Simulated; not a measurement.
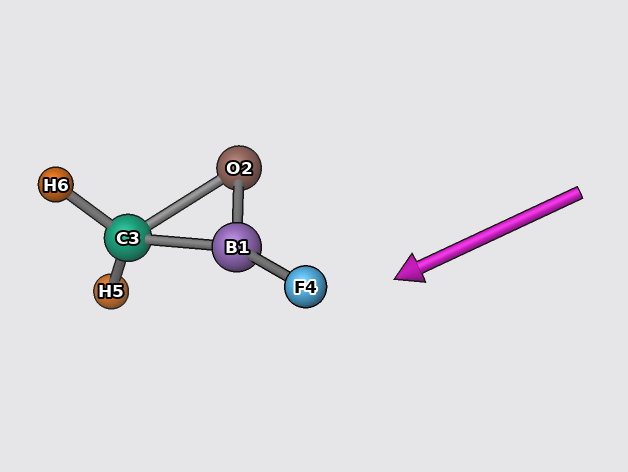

The arrow beside the molecule shows the direction of the dipole moment, from the negative to the positive end (its length means nothing). The computed structure is the end point of a PBE0-D4/def2-TZVP optimisation. Method: RKS PBE0-D4/def2-TZVP.

> How large is the dipole moment?

1.62 D; it points from the side of F4 to the side of H5, H6 (the outermost atoms at the two ends).

The PBE0-D4/def2-TZVP relaxation behind this (6 atoms in its input) took 7 s of wall time on 4 threads (processor not recorded). The program was a development build.
